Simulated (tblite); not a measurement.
Geometry relaxation of C2H9Al2ClO2 (part 2 of 4)

Continued. System: C2H9Al2ClO2. Method: GFN2-xTB geometry optimisation, gas phase (tblite 0.8.0). It belongs to a series of runs on one base structure; here: H on Al replaced by Cl.

Geometry of the input (Å):
```
C  2.0972  -0.1939  -0.1366
O  1.1200  0.1399  -1.1270
Al -0.0510  1.3965  -0.4523
O  -1.5083  0.2543  -0.3350
C  -1.7954  -0.0284  1.0381
Al -0.3298  -1.0149  -0.9987
Cl -0.9561  -1.6791  -3.0097
H  2.6504  -1.0948  -0.4500
H  2.8397  0.6266  -0.0651
H  1.6746  -0.3766  0.8922
H  -0.3405  2.5373  -1.5410
H  0.3890  1.9556  0.9751
H  -2.5070  -0.8803  1.1016
H  -0.9005  -0.2669  1.6611
H  -2.3160  0.8564  1.4820
H  -0.0738  -2.2230  0.0311
```

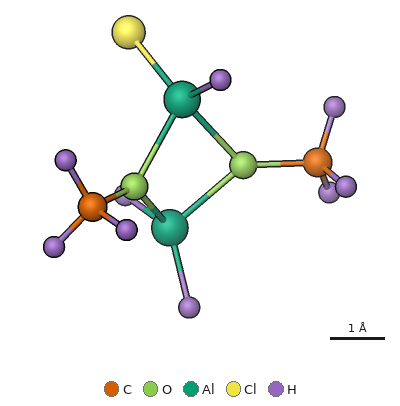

**Figure 1.** The geometry at step 33 of the log (ball-and-stick view, seen at a tilt).

## Trajectory as extended XYZ, continued
```
16
Properties=species:S:1:pos:R:3:forces:R:3 step=20 energy=-651.43228
C     2.4459   -0.2222   -0.1986    0.1520   0.0280  -0.1140
O     1.1293    0.0817   -0.6208   -0.4140   0.1360  -0.1470
Al   -0.0358    1.5008   -0.3888    0.0130  -0.0740   0.0830
O    -1.2541    0.1860    0.0841    0.3090   0.1080  -0.3560
C    -2.1305   -0.0252    1.1758   -0.2480   0.0610  -0.0320
Al   -0.3468   -1.0350   -1.0606   -0.0120  -0.3340   0.0230
Cl   -0.9371   -1.3925   -2.9815    0.0930   0.1980   0.2810
H     2.8282   -1.0798   -0.7479    0.0540  -0.0480  -0.1650
H     3.1048    0.6377   -0.3269   -0.0410   0.0530  -0.1870
H     2.4400   -0.4712    0.8545   -0.0140  -0.1060   0.2810
H    -0.4257    2.1088   -1.7859    0.0530  -0.1310   0.2030
H     0.3791    2.2714    0.8668    0.0170   0.1060   0.0650
H    -2.8201   -0.8381    0.9526   -0.1110  -0.0150  -0.0950
H    -1.5581   -0.2976    2.0520    0.1590  -0.1150   0.2430
H    -2.6825    0.8871    1.4142   -0.0370   0.0120  -0.1820
H    -0.1441   -2.3031   -0.2232    0.0280   0.1200   0.0990
16
Properties=species:S:1:pos:R:3:forces:R:3 step=22 energy=-651.46860
C     2.4825   -0.2255   -0.2118   -0.1590  -0.0040  -0.0410
O     1.1380    0.0791   -0.5845   -0.0780  -0.0020  -0.0910
Al   -0.0280    1.4962   -0.3632   -0.0020  -0.1050   0.0400
O    -1.2411    0.1836    0.1187    0.0270  -0.0140  -0.0930
C    -2.1699   -0.0257    1.1851    0.1500  -0.0060  -0.1320
Al   -0.3400   -1.0495   -1.0353   -0.0190  -0.0190  -0.0500
Cl   -0.9308   -1.3433   -2.9667    0.0920   0.1620   0.2820
H     2.8558   -1.0695   -0.7921   -0.0690  -0.0530  -0.0530
H     3.1317    0.6342   -0.3755   -0.0730   0.1090  -0.0630
H     2.5038   -0.4827    0.8490    0.0660  -0.0230  -0.0790
H    -0.4282    2.0483   -1.7866    0.0680  -0.1070   0.2440
H     0.3789    2.3259    0.8589    0.0080   0.0550   0.0370
H    -2.8671   -0.8241    0.9299    0.0360  -0.0570  -0.0700
H    -1.6140   -0.3034    2.0841   -0.1350  -0.0150  -0.0560
H    -2.7314    0.8857    1.3884    0.0320   0.1050  -0.0890
H    -0.1477   -2.3205   -0.2327    0.0570  -0.0270   0.2170
16
Properties=species:S:1:pos:R:3:forces:R:3 step=24 energy=-651.49784
C     2.4901   -0.2257   -0.2289   -0.1350   0.0130  -0.0880
O     1.1415    0.0797   -0.5930   -0.0100  -0.1100   0.0150
Al   -0.0190    1.4837   -0.3337    0.0110   0.0080   0.0630
O    -1.2459    0.1841    0.1151    0.0150  -0.1190   0.0260
C    -2.1848   -0.0250    1.1745    0.1010   0.0060  -0.1510
Al   -0.3330   -1.0735   -1.0050    0.0260   0.2250   0.0450
Cl   -0.9172   -1.2982   -2.9275   -0.0030   0.0660  -0.0180
H     2.8699   -1.0637   -0.8178   -0.1500  -0.0530   0.0040
H     3.1376    0.6349   -0.4087   -0.1210   0.0770   0.0440
H     2.5079   -0.4862    0.8328    0.1580   0.0130  -0.1550
H    -0.4183    2.0058   -1.7462    0.0150  -0.0130   0.0520
H     0.3794    2.3656    0.8601    0.0030  -0.0580   0.0310
H    -2.8919   -0.8162    0.9155    0.1330  -0.0720  -0.0740
H    -1.6280   -0.3059    2.0734   -0.2380   0.0220  -0.0570
H    -2.7537    0.8866    1.3636    0.1200   0.0900  -0.0280
H    -0.1422   -2.3369   -0.2083    0.0770  -0.0940   0.2900
16
Properties=species:S:1:pos:R:3:forces:R:3 step=26 energy=-651.53170
C     2.4849   -0.2260   -0.2551    0.1000   0.0120  -0.0740
O     1.1290    0.0653   -0.5807    0.1280  -0.0470   0.0330
Al   -0.0081    1.4761   -0.2939    0.0140   0.0520   0.0240
O    -1.2262    0.1670    0.1219   -0.0690  -0.0290   0.0810
C    -2.1922   -0.0248    1.1495   -0.1810   0.0290   0.0010
Al   -0.3235   -1.0842   -0.9716    0.0660  -0.0970   0.1970
Cl   -0.9048   -1.2395   -2.8937   -0.0480  -0.0280  -0.1530
H     2.8679   -1.0591   -0.8532   -0.2100  -0.0170   0.0210
H     3.1235    0.6429   -0.4515   -0.1880  -0.0050   0.0940
H     2.5312   -0.4911    0.8050    0.1890   0.0320  -0.1600
H    -0.4085    1.9610   -1.7058   -0.0200   0.0910  -0.0740
H     0.3819    2.3981    0.8709    0.0090  -0.1150   0.0560
H    -2.9073   -0.8103    0.8834    0.2000  -0.0370  -0.0930
H    -1.6654   -0.3083    2.0640   -0.2320   0.0330  -0.0070
H    -2.7645    0.8946    1.3196    0.2160  -0.0140  -0.0330
H    -0.1256   -2.3528   -0.1433    0.0270   0.1400   0.0850
16
Properties=species:S:1:pos:R:3:forces:R:3 step=28 energy=-651.56695
C     2.4901   -0.2279   -0.2830    0.1360  -0.0260   0.0470
O     1.1197    0.0437   -0.5397    0.2420   0.0870   0.0400
Al    0.0012    1.4760   -0.2580   -0.0040  -0.0840  -0.0740
O    -1.1935    0.1429    0.1540   -0.1790   0.1210   0.1610
C    -2.2114   -0.0246    1.1291   -0.1310  -0.0170   0.1250
Al   -0.3124   -1.0925   -0.9390    0.0270  -0.3340   0.1080
Cl   -0.8975   -1.1791   -2.8770    0.0120  -0.0930   0.0540
H     2.8470   -1.0579   -0.8983   -0.1280   0.0110  -0.0360
H     3.0971    0.6565   -0.4959   -0.0840  -0.0110   0.0160
H     2.6091   -0.4997    0.7715    0.0710   0.0450  -0.1700
H    -0.4056    1.9166   -1.6891    0.0020   0.1440  -0.0010
H     0.3857    2.4217    0.8856    0.0120  -0.1070   0.0630
H    -2.9120   -0.8096    0.8334    0.0800  -0.0030  -0.1070
H    -1.7518   -0.3109    2.0803   -0.1300   0.0470  -0.0770
H    -2.7656    0.9087    1.2674    0.0940  -0.0230  -0.0500
H    -0.1075   -2.3551   -0.0755   -0.0200   0.2400  -0.0990
16
Properties=species:S:1:pos:R:3:forces:R:3 step=29 energy=-651.58098
C     2.5005   -0.2295   -0.2936    0.0650  -0.0210   0.0430
O     1.1247    0.0372   -0.5180    0.1550   0.1020   0.0480
Al    0.0044    1.4746   -0.2469   -0.0070  -0.1460  -0.0750
O    -1.1851    0.1365    0.1757   -0.1160   0.1250   0.1310
C    -2.2265   -0.0247    1.1263   -0.0390  -0.0250   0.0810
Al   -0.3075   -1.1008   -0.9249    0.0030  -0.2130   0.0330
Cl   -0.8948   -1.1565   -2.8706    0.0460  -0.1160   0.1710
H     2.8361   -1.0583   -0.9195   -0.0480   0.0170  -0.0690
H     3.0883    0.6627   -0.5134    0.0200   0.0110  -0.0460
H     2.6559   -0.5033    0.7542    0.0080   0.0250  -0.1090
H    -0.4060    1.8987   -1.6877    0.0200   0.1470   0.0580
H     0.3871    2.4310    0.8909    0.0040  -0.1180   0.0350
H    -2.9137   -0.8107    0.8096   -0.0140   0.0110  -0.0960
H    -1.8013   -0.3112    2.0924   -0.0510   0.0300  -0.0710
H    -2.7671    0.9153    1.2475   -0.0280   0.0050  -0.0430
H    -0.1023   -2.3518   -0.0563   -0.0190   0.1660  -0.0900
16
Properties=species:S:1:pos:R:3:forces:R:3 step=31 energy=-651.59384
C     2.5188   -0.2312   -0.3070   -0.0240   0.0320  -0.0480
O     1.1381    0.0353   -0.4933   -0.0260   0.0300   0.0430
Al    0.0085    1.4647   -0.2350    0.0030  -0.0830  -0.0020
O    -1.1825    0.1358    0.2049    0.0350   0.0270   0.0250
C    -2.2497   -0.0250    1.1259    0.0140   0.0190  -0.0490
Al   -0.3013   -1.1164   -0.9046   -0.0070   0.1250  -0.0120
Cl   -0.8882   -1.1338   -2.8513    0.0490  -0.1440   0.1810
H     2.8278   -1.0574   -0.9486    0.0240   0.0280  -0.0750
H     3.0869    0.6689   -0.5375    0.1110   0.0050  -0.0850
H     2.7096   -0.5071    0.7306   -0.0110  -0.0150   0.0040
H    -0.4049    1.8797   -1.6806    0.0300   0.1380   0.0840
H     0.3882    2.4417    0.8953   -0.0120  -0.1680  -0.0200
H    -2.9228   -0.8102    0.7801   -0.0720   0.0360  -0.0570
H    -1.8597   -0.3107    2.1036    0.0130  -0.0080  -0.0040
H    -2.7779    0.9223    1.2253   -0.1360   0.0070  -0.0150
H    -0.0985   -2.3475   -0.0422    0.0100  -0.0300   0.0290
16
Properties=species:S:1:pos:R:3:forces:R:3 step=33 energy=-651.61065
C     2.5360   -0.2295   -0.3331   -0.0060   0.0570  -0.1060
O     1.1518    0.0342   -0.4604   -0.1780  -0.0660  -0.0300
Al    0.0164    1.4420   -0.2130    0.0070   0.1680   0.0780
O    -1.1758    0.1359    0.2419    0.1540  -0.0970  -0.1390
C    -2.2780   -0.0228    1.1150   -0.0360   0.0630  -0.1090
Al   -0.2913   -1.1310   -0.8689    0.0340   0.3280   0.1290
Cl   -0.8730   -1.1169   -2.8025   -0.0230  -0.1760  -0.0540
H     2.8162   -1.0505   -0.9954    0.0560   0.0410  -0.0510
H     3.0889    0.6760   -0.5817    0.1290  -0.0280  -0.0750
H     2.7634   -0.5111    0.6926    0.0520  -0.0420   0.0780
H    -0.3971    1.8730   -1.6511    0.0180   0.1130   0.0380
H     0.3894    2.4349    0.9042    0.0020  -0.1740   0.0090
H    -2.9393   -0.8029    0.7323   -0.0600   0.0550   0.0060
H    -1.9254   -0.3094    2.1041   -0.0190  -0.0360   0.0670
H    -2.8015    0.9298    1.1870   -0.1660  -0.0170   0.0270
H    -0.0883   -2.3426   -0.0052    0.0360  -0.1890   0.1340
16
Properties=species:S:1:pos:R:3:forces:R:3 step=35 energy=-651.63403
C     2.5518   -0.2236   -0.3765    0.0450   0.0120  -0.0670
O     1.1624    0.0270   -0.4107   -0.1220  -0.0790  -0.1510
Al    0.0285    1.4167   -0.1764   -0.0210   0.4110   0.0400
O    -1.1564    0.1283    0.2919    0.0590  -0.1190  -0.2190
C    -2.3137   -0.0169    1.0889   -0.0620   0.0490  -0.0740
Al   -0.2739   -1.1347   -0.8070    0.0670   0.1080   0.2820
Cl   -0.8515   -1.1109   -2.7313   -0.0870  -0.2040  -0.2620
H     2.7952   -1.0347   -1.0668    0.0530   0.0340  -0.0130
H     3.0909    0.6841   -0.6528    0.0570  -0.0430  -0.0320
H     2.8324   -0.5165    0.6332    0.1360  -0.0370   0.0420
H    -0.3826    1.8851   -1.6008    0.0030   0.0710  -0.0190
H     0.3925    2.4002    0.9248    0.0730  -0.0250   0.2090
H    -2.9609   -0.7860    0.6580   -0.0090   0.0410   0.0690
H    -2.0154   -0.3074    2.0957   -0.1230  -0.0330   0.0500
H    -2.8395    0.9381    1.1255   -0.0970  -0.0260   0.0470
H    -0.0673   -2.3397    0.0701    0.0280  -0.1620   0.0970
16
Properties=species:S:1:pos:R:3:forces:R:3 step=37 energy=-651.66482
C     2.5607   -0.2177   -0.4135    0.0490  -0.0660   0.0370
O     1.1669    0.0171   -0.3840    0.0210   0.1390  -0.1120
Al    0.0347    1.4241   -0.1509   -0.0280   0.1070  -0.0860
O    -1.1427    0.1153    0.3172   -0.0920   0.1330  -0.0860
C    -2.3392   -0.0084    1.0609   -0.0180  -0.0380   0.0480
Al   -0.2566   -1.1259   -0.7423   -0.0230  -0.3590  -0.0660
Cl   -0.8394   -1.1393   -2.6865    0.0030  -0.1990   0.0470
H     2.7729   -1.0198   -1.1214    0.0870  -0.0210  -0.0400
H     3.0916    0.6887   -0.7070   -0.0130   0.0130  -0.0340
H     2.8948   -0.5209    0.5806    0.0630  -0.0040  -0.0470
H    -0.3695    1.9204   -1.5602   -0.0180   0.0790  -0.0730
H     0.4018    2.3519    0.9638    0.1500   0.2170   0.4550
H    -2.9691   -0.7708    0.6014   -0.0810  -0.0360   0.0270
H    -2.0983   -0.3057    2.0839   -0.0850  -0.0020  -0.0320
H    -2.8697    0.9438    1.0809   -0.0140   0.0350  -0.0160
H    -0.0465   -2.3438    0.1428   -0.0010   0.0020  -0.0210
16
Properties=species:S:1:pos:R:3:forces:R:3 step=39 energy=-651.71504
C     2.5799   -0.2095   -0.4738   -0.0190  -0.0330  -0.0470
O     1.1828    0.0235   -0.3718    0.0980   0.2360   0.0310
Al    0.0418    1.4488   -0.1205    0.0780  -0.2600   0.1060
O    -1.1450    0.1177    0.3353   -0.1390   0.3180   0.0930
C    -2.3843    0.0063    1.0163   -0.0660  -0.0590   0.0150
Al   -0.2291   -1.1422   -0.6350   -0.0700  -0.4090  -0.4580
Cl   -0.8164   -1.2415   -2.5946    0.0690  -0.1520   0.2730
H     2.7430   -0.9952   -1.2112    0.1160  -0.0880  -0.0170
H     3.1005    0.6945   -0.7946   -0.0870   0.0500   0.0110
H     2.9882   -0.5272    0.4909   -0.1060   0.0240  -0.1080
H    -0.3448    2.0177   -1.4877   -0.0630   0.1150  -0.1990
H     0.4316    2.2632    1.0742    0.1370   0.2600   0.4340
H    -2.9872   -0.7473    0.5143   -0.1510  -0.1140  -0.0230
H    -2.2294   -0.3030    2.0530    0.0780   0.0200  -0.0740
H    -2.9258    0.9536    1.0149    0.1120   0.0700  -0.0740
H    -0.0132   -2.3505    0.2559    0.0130   0.0210   0.0370
16
Properties=species:S:1:pos:R:3:forces:R:3 step=40 energy=-651.74987
C     2.5799   -0.2026   -0.5156   -0.0090   0.0510  -0.1860
O     1.1881    0.0388   -0.3865   -0.0960   0.2030   0.1540
Al    0.0464    1.4710   -0.1022    0.1810  -0.3720   0.3690
O    -1.1548    0.1312    0.3251    0.0760   0.3180   0.0870
C    -2.4051    0.0167    0.9784   -0.1880  -0.0070  -0.0620
Al   -0.2110   -1.1686   -0.5655   -0.0730  -0.1660  -0.6070
Cl   -0.7999   -1.3505   -2.5232    0.0800  -0.1230   0.3090
H     2.7182   -0.9789   -1.2645    0.1460  -0.1740  -0.0640
H     3.0968    0.6984   -0.8479   -0.0660   0.0950   0.0210
H     3.0180   -0.5283    0.4296   -0.1340   0.0030  -0.0040
H    -0.3244    2.1239   -1.4306   -0.0660   0.1150  -0.1960
H     0.4598    2.1792    1.1791    0.0490   0.1530   0.1700
H    -2.9916   -0.7332    0.4585   -0.2400  -0.1900  -0.0940
H    -2.2901   -0.3004    2.0132    0.1830  -0.0050   0.0680
H    -2.9521    0.9602    0.9701    0.1230   0.1110  -0.0890
H     0.0143   -2.3479    0.3478    0.0360  -0.0120   0.1230
16
Properties=species:S:1:pos:R:3:forces:R:3 step=42 energy=-651.79837
C     2.5637   -0.1890   -0.5994   -0.1420   0.1650  -0.2710
O     1.1810    0.0619   -0.3983   -0.0930  -0.0640   0.1390
Al    0.0677    1.4775   -0.0386    0.1680  -0.0810   0.3980
O    -1.1534    0.1550    0.3130    0.0830   0.0190   0.0570
C    -2.4367    0.0305    0.9005   -0.1180   0.0930  -0.2720
Al   -0.1801   -1.2308   -0.4602    0.0300   0.3260  -0.1830
Cl   -0.7635   -1.4981   -2.3790   -0.0580  -0.2300  -0.1480
H     2.6698   -0.9570   -1.3605    0.0900  -0.2040  -0.1170
H     3.0647    0.7136   -0.9467   -0.0200   0.1210   0.0310
H     3.0318   -0.5266    0.3178    0.0290  -0.0460   0.1890
H    -0.2853    2.2892   -1.3133    0.0180  -0.0770   0.0860
H     0.5020    2.0436    1.3448   -0.0450   0.0560  -0.1610
H    -3.0007   -0.7147    0.3475   -0.1950  -0.1670  -0.1150
H    -2.3638   -0.2944    1.9290    0.1320  -0.0490   0.3000
H    -2.9755    0.9772    0.8675    0.0820   0.1060  -0.0430
H     0.0708   -2.3291    0.5415    0.0390   0.0310   0.1090
16
Properties=species:S:1:pos:R:3:forces:R:3 step=44 energy=-651.82188
C     2.5549   -0.1862   -0.6158    0.0050  -0.0390  -0.0010
O     1.1759    0.0533   -0.3800    0.0790  -0.0620  -0.0090
Al    0.0791    1.4649   -0.0081    0.0240   0.0710   0.1010
O    -1.1426    0.1497    0.3271   -0.1030  -0.0340   0.0190
C    -2.4418    0.0297    0.8853   -0.0010  -0.0430   0.0170
Al   -0.1749   -1.2296   -0.4564    0.0200   0.0880   0.0200
Cl   -0.7616   -1.4861   -2.3736   -0.0630  -0.2530  -0.1720
H     2.6647   -0.9615   -1.3770    0.0100  -0.0380  -0.0190
H     3.0474    0.7222   -0.9615   -0.0440   0.0810   0.0150
H     3.0335   -0.5263    0.3048    0.0010   0.0310  -0.0400
H    -0.2813    2.2759   -1.2965    0.0510  -0.1350   0.1700
H     0.5019    2.0519    1.3470    0.0260   0.1000   0.0370
H    -3.0077   -0.7180    0.3258   -0.0430  -0.0220  -0.0140
H    -2.3698   -0.2934    1.9260   -0.0080   0.0390  -0.0330
H    -2.9661    0.9841    0.8419    0.0470   0.0560  -0.0200
H     0.0807   -2.3215    0.5767   -0.0020   0.1590  -0.0710
16
Properties=species:S:1:pos:R:3:forces:R:3 step=46 energy=-651.84095
C     2.5490   -0.1808   -0.6573    0.0400  -0.0740   0.1320
O     1.1753    0.0529   -0.3768    0.1090  -0.0320  -0.0870
Al    0.0959    1.4718    0.0424   -0.0690   0.0160  -0.0430
O    -1.1452    0.1542    0.3282   -0.0890  -0.0750  -0.0420
C    -2.4624    0.0331    0.8501    0.1000  -0.0300   0.0930
Al   -0.1601   -1.2342   -0.4212   -0.0910  -0.0320  -0.1220
Cl   -0.7556   -1.5694   -2.3404    0.0270  -0.1960   0.1040
H     2.6536   -0.9624   -1.4190   -0.0630   0.1270   0.0350
H     3.0304    0.7375   -0.9977   -0.0740  -0.0120  -0.0310
H     3.0427   -0.5228    0.2556    0.0480   0.0300  -0.0640
H    -0.2627    2.3196   -1.2379    0.0900  -0.1920   0.2770
H     0.5212    2.0206    1.4144    0.0250   0.0820   0.0110
H    -3.0237   -0.7175    0.2803    0.0750   0.1270   0.0510
H    -2.4012   -0.2874    1.8947   -0.0950   0.0390  -0.1000
H    -2.9689    0.9981    0.7991   -0.0070  -0.0350  -0.0290
H     0.1041   -2.3044    0.6510   -0.0270   0.2550  -0.1850
```

Timing: the GFN2-xTB geometry optimisation behind this (16 atoms in its input) took 1.4 s on one thread of Arm Neoverse N1, with a peak memory of 0.18 GiB. The host was shared with other jobs.
